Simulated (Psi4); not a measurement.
## AsH3: property calculation

System: AsH3.
Method: r2SCAN/6-311G**, RKS (Psi4 1.11).

The geometry comes from this level: GFN2-xTB.

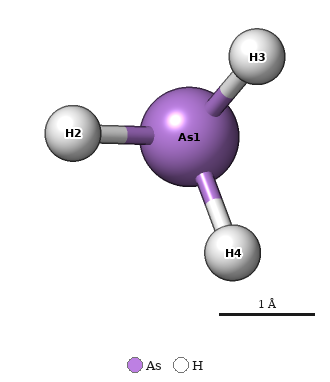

*The structure as given in the input (ball-and-stick view, seen on its broad side; atoms are numbered from 1 in the order of the input).*

Bond lengths as drawn: As–H 1.50 Å.

**Input file (ash3.py)**
```python
import psi4

psi4.set_memory(1600000000)
psi4.set_num_threads(1)
psi4.core.set_output_file('psi4.out', False)

m = psi4.geometry("""
0 1
As    -0.004370     0.005540     0.655970
H      1.216520    -0.029700    -0.207950
H     -0.582780     1.061080    -0.232340
H     -0.629370    -1.036930    -0.215680
units angstrom
symmetry c1
""")

psi4.set_options({
    'basis': '6-311G**',
    'puream': True,
    'scf_type': 'pk',
    'dft_radial_points': 99,
    'dft_spherical_points': 590,
})

E, wfn = psi4.energy("r2scan", molecule=m, return_wfn=True)
psi4.oeprop(wfn, "DIPOLE", "QUADRUPOLE", "MULLIKEN_CHARGES", "LOWDIN_CHARGES")
print('E =', round(E, 9))
for k, v in sorted(psi4.core.scalar_variables().items()):
    print(f'{k:45s} {v:18.10f}')
```

Command:
```bash
python ash3.py
```

**What the program printed**
```
=> Loading Basis Set <=

    Name: 6-311G**
    Role: ORBITAL
    Keyword: BASIS

         ---------------------------------------------------------
                                   SCF
                              RKS Reference
                        1 Threads,   1525 MiB Core
         ---------------------------------------------------------

  ==> Geometry <==

    Molecular point group: c1
    Full point group: C1

    Geometry (in Angstrom), charge = 0, multiplicity = 1:

       Center              X                  Y                   Z               Mass
    ------------   -----------------  -----------------  -----------------  -----------------
         AS          -0.000226015342     0.000286656758     0.033926609558    74.921594570000
         H            1.220663984658    -0.034953343242    -0.829993390442     1.007825032230
         H           -0.578636015342     1.055826656758    -0.854383390442     1.007825032230
         H           -0.625226015342    -1.042183343242    -0.837723390442     1.007825032230

  Running in c1 symmetry.

  Rotational constants: A =      3.79597  B =      3.78518  C =      3.78198 [cm^-1]
  Rotational constants: A = 113800.44127  B = 113476.70698  C = 113380.87996 [MHz]
  Nuclear repulsion =   35.776758271228694

  Charge       = 0
  Multiplicity = 1
  Electrons    = 36
  Nalpha       = 18
  Nbeta        = 18

  ==> Algorithm <==

  SCF Algorithm Type is PK.
  DIIS enabled.
  MOM disabled.
  Fractional occupation disabled.
  Guess Type is SAD.
  Energy threshold   = 1.00e-06
  Density threshold  = 1.00e-06
  Integral threshold = 1.00e-12

  ==> Primary Basis <==

  Basis Set: 6-311G**
    Blend: 6-311G**
    Number of shells: 30
    Number of basis functions: 62
    Number of Cartesian functions: 65
    Spherical Harmonics?: true
    Max angular momentum: 2

  ==> DFT Potential <==

   => LibXC <=

    Version 7.1.2

   => Composite Functional: R2SCAN <=

    r2SCAN Meta-GGA XC Functional  (0.1021/acs.jpclett.0c02405)

    Deriv               =              1
    GGA                 =           TRUE
    Meta                =           TRUE

    Exchange Hybrid     =          FALSE
    MP2 Hybrid          =          FALSE

   => Exchange Functionals <=

    1.0000   XC_MGGA_X_R2SCAN

   => Correlation Functionals <=

    1.0000   XC_MGGA_C_R2SCAN

   => LibXC Density Thresholds  <==

    XC_MGGA_C_R2SCAN:  1.00E-15
    XC_MGGA_X_R2SCAN:  1.00E-11

   => Molecular Quadrature <=

    Radial Scheme          =       TREUTLER
    Pruning Scheme         =           NONE
    Nuclear Scheme         =       TREUTLER

    Blocking Scheme        =         OCTREE
    BS radius alpha        =              1
    Pruning alpha          =              1
    Radial Points          =             99
    Spherical Points       =            590
    Total Points           =         223449
    Total Blocks           =           1655
    Max Points             =            256
    Max Functions          =             62
    Weights Tolerance      =       1.00E-15

  ==> Integral Setup <==

  Using in-core PK algorithm.
   Calculation information:
      Number of atoms:                   4
      Number of AO shells:              30
      Number of primitives:             52
      Number of atomic orbitals:        65
      Number of basis functions:        62

      Integral cutoff                 1.00e-12
      Number of threads:                 1

  Performing in-core PK
  Using 3816162 doubles for integral storage.
  We computed 108345 shell quartets total.
  Whereas there are 108345 unique shell quartets.

  ==> DiskJK: Disk-Based J/K Matrices <==

    J tasked:                  Yes
    K tasked:                   No
    wK tasked:                  No
    Memory [MiB]:              326
    Schwarz Cutoff:          1E-12

  Cached 100.0% of DFT collocation blocks in 0.799 [GiB].

  Minimum eigenvalue in the overlap matrix is 1.0186657988E-02.
  Reciprocal condition number of the overlap matrix is 2.0514685087E-03.
    Using symmetric orthogonalization.

  ==> Pre-Iterations <==

  SCF Guess: Superposition of Atomic Densities via on-the-fly atomic UHF (no occupation information).

   -------------------------
    Irrep   Nso     Nmo
   -------------------------
     A         62      62
   -------------------------
    Total      62      62
   -------------------------

  ==> Iterations <==

                        Total Energy        Delta E     RMS |[F,P]|

   @RKS iter SAD: -2234.58030017446890   -2.23458e+03   0.00000e+00
   @RKS iter   1: -2235.95060389482751   -1.37030e+00   5.69492e-02 DIIS/ADIIS
   @RKS iter   2: -2232.85480687293648    3.09580e+00   1.03222e-01 ADIIS
   @RKS iter   3: -2237.47556313622545   -4.62076e+00   1.62964e-02 DIIS/ADIIS
   @RKS iter   4: -2237.60061411272545   -1.25051e-01   3.12531e-03 DIIS/ADIIS
   @RKS iter   5: -2237.60917911461456   -8.56500e-03   7.00375e-04 DIIS/ADIIS
   @RKS iter   6: -2237.61017936656617   -1.00025e-03   1.75859e-05 DIIS
   @RKS iter   7: -2237.61017960872096   -2.42155e-07   7.73956e-06 DIIS
   @RKS iter   8: -2237.61017969949989   -9.07789e-08   4.27333e-07 DIIS
  Energy and wave function converged.

  ==> Post-Iterations <==

   Electrons on quadrature grid:
      Ntotal   =   35.9999999747 ; deviation = -2.531e-08

    Orbital Energies [Eh]
    ---------------------

    Doubly Occupied:

       1A   -425.221549     2A    -53.624287     3A    -47.879868
       4A    -47.879867     5A    -47.878557     6A     -6.921631
       7A     -4.959063     8A     -4.959056     9A     -4.954278
      10A     -1.532870    11A     -1.532862    12A     -1.529476
      13A     -1.529463    14A     -1.527164    15A     -0.611073
      16A     -0.342788    17A     -0.342250    18A     -0.262466

    Virtual:

      19A      0.004036    20A      0.004396    21A      0.034867
      22A      0.212529    23A      0.212728    24A      0.246052
      25A      0.336176    26A      0.338106    27A      0.338233
      28A      0.390011    29A      0.390250    30A      0.395857
      31A      0.541076    32A      0.655940    33A      0.656809
      34A      1.294190    35A      1.295168    36A      1.306820
      37A      1.428071    38A      1.475921    39A      1.476502
      40A      1.691524    41A      1.691668    42A      1.770408
      43A      1.929308    44A      1.932211    45A      1.956906
      46A      2.407782    47A      2.408555    48A      2.581154
      49A      2.664646    50A      2.664834    51A      2.755808
      52A      2.999883    53A      3.000242    54A      6.060892
      55A      6.066937    56A      6.067329    57A      6.470040
      58A     48.164637    59A    243.062346    60A    243.073382
      61A    243.073810    62A    902.140078

    Final Occupation by Irrep:
              A
    DOCC [    18 ]
    NA   [    18 ]
    NB   [    18 ]

  @RKS Final Energy: -2237.61017969949989

   => Energetics <=

    Nuclear Repulsion Energy =             35.7767582712286938
    One-Electron Energy =               -3187.8112951105222237
    Two-Electron Energy =                 998.5883624633413547
    DFT Exchange-Correlation Energy =     -84.1640053235480536
    Empirical Dispersion Energy =           0.0000000000000000
    VV10 Nonlocal Energy =                  0.0000000000000000
    Total Energy =                      -2237.6101796994998949

Computation Completed

Properties will be evaluated at   0.000000,   0.000000,   0.000000 [a0]

Properties computed using the SCF density matrix

 Multipole Moments:

 ------------------------------------------------------------------------------------
     Multipole            Electronic (a.u.)      Nuclear  (a.u.)        Total (a.u.)
 ------------------------------------------------------------------------------------

 L = 1.  Multiply by 2.5417464519 to convert [e a0] to [Debye]
 Dipole X            :         -0.0155712            0.0176566            0.0020853
 Dipole Y            :          0.0208857           -0.0223939           -0.0015082
 Dipole Z            :          2.4616048           -2.6503826           -0.1887778
 Magnitude           :                                                    0.1887953

 ------------------------------------------------------------------------------------

	total time  =          9 seconds =       0.15 minutes

Properties will be evaluated at   0.000000,   0.000000,   0.000000 [a0]
OEProp: No title given, name of density matrix used for the following properties is 'SCF density'

 Multipole Moments:

 ------------------------------------------------------------------------------------
     Multipole            Electronic (a.u.)      Nuclear  (a.u.)        Total (a.u.)
 ------------------------------------------------------------------------------------

 L = 1.  Multiply by 2.5417464519 to convert [e a0] to [Debye]
 Dipole X            :         -0.0155712            0.0176566            0.0020853
 Dipole Y            :          0.0208857           -0.0223939           -0.0015082
 Dipole Z            :          2.4616048           -2.6503826           -0.1887778
 Magnitude           :                                                    0.1887953

 L = 2.  Multiply by 1.3450342976 to convert [e a0^2] to [Debye ang]
 Quadrupole XX       :        -22.4938919            7.9125850          -14.5813069
 Quadrupole XY       :          0.0061706           -0.0071693           -0.0009987
 Quadrupole XZ       :         -0.0045287            0.0169532            0.0124245
 Quadrupole YY       :        -22.4533310            7.8639865          -14.5893446
 Quadrupole YZ       :         -0.0109969            0.0011163           -0.0098807
 Quadrupole ZZ       :        -23.5548811            7.7085862          -15.8462950
 Traceless XX        :          0.3401428            0.0841991            0.4243419
 Traceless YY        :          0.3807036            0.0356006            0.4163042
 Traceless ZZ        :         -0.7208464           -0.1197997           -0.8406461

 ------------------------------------------------------------------------------------
  Mulliken Charges: (a.u.)
   Center  Symbol    Alpha    Beta     Spin     Total
       1    AS    16.48282 16.48282  0.00000  0.03437
       2     H     0.50571  0.50571  0.00000 -0.01142
       3     H     0.50573  0.50573  0.00000 -0.01146
       4     H     0.50574  0.50574  0.00000 -0.01148

   Total alpha = 18.00000, Total beta = 18.00000, Total charge = -0.00000

  Lowdin Charges: (a.u.)
   Center  Symbol    Alpha    Beta     Spin     Total
       1    AS    16.41567 16.41567  0.00000  0.16866
       2     H     0.52811  0.52811  0.00000 -0.05622
       3     H     0.52810  0.52810  0.00000 -0.05621
       4     H     0.52812  0.52812  0.00000 -0.05623

  Total alpha = 18.00000, Total beta = 18.00000, Total charge = -0.00000
```

**Standard output**
```
E = -2237.610179699
CURRENT ENERGY                                  -2237.6101796995
CURRENT REFERENCE ENERGY                        -2237.6101796995
DD SOLVATION ENERGY                                 0.0000000000
DFT FUNCTIONAL TOTAL ENERGY                     -2237.6101796995
DFT TOTAL ENERGY                                -2237.6101796995
DFT VV10 ENERGY                                     0.0000000000
DFT XC ENERGY                                     -84.1640053235
GRID ELECTRONS ALPHA                               17.9999999873
GRID ELECTRONS BETA                                17.9999999873
GRID ELECTRONS TOTAL                               35.9999999747
NUCLEAR REPULSION ENERGY                           35.7767582712
ONE-ELECTRON ENERGY                             -3187.8112951105
PCM POLARIZATION ENERGY                             0.0000000000
PE ENERGY                                           0.0000000000
SCF ITERATION ENERGY                            -2237.6101796995
SCF ITERATIONS                                      8.0000000000
SCF TOTAL ENERGY                                -2237.6101796995
TWO-ELECTRON ENERGY                               998.5883624633
XC GRID RADIAL POINTS                              99.0000000000
XC GRID SPHERICAL POINTS                          590.0000000000
XC GRID TOTAL POINTS                           223449.0000000000
```

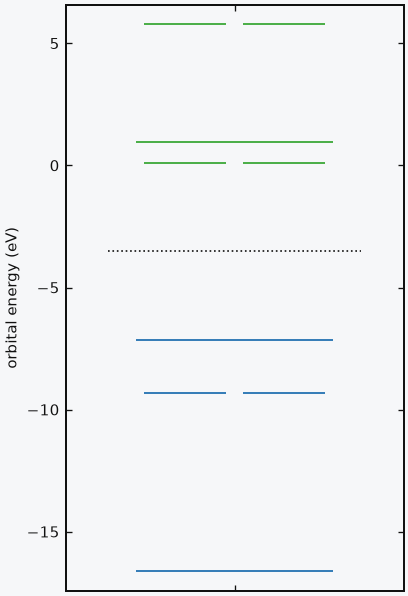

*Orbital energies near the frontier; the dotted line parts filled from empty levels, and levels within 0.02 eV of each other stand side by side.*

Highest filled −7.14 eV, lowest empty 0.11 eV, 7.25 eV apart.

**Key numbers**

| quantity | value |
| --- | --- |
| outcome | converged |
| total energy | −2237.610180 hartree |
| basis functions | 62 |
| HOMO | −7.14 eV |
| LUMO | 0.11 eV |
| dipole moment | 0.48 D |
| hardware | 1 thread of Intel Xeon (Sapphire Rapids), 64 GiB of memory available, shared host |
| wall time | 11 s |
| peak memory | 1.1 GiB |
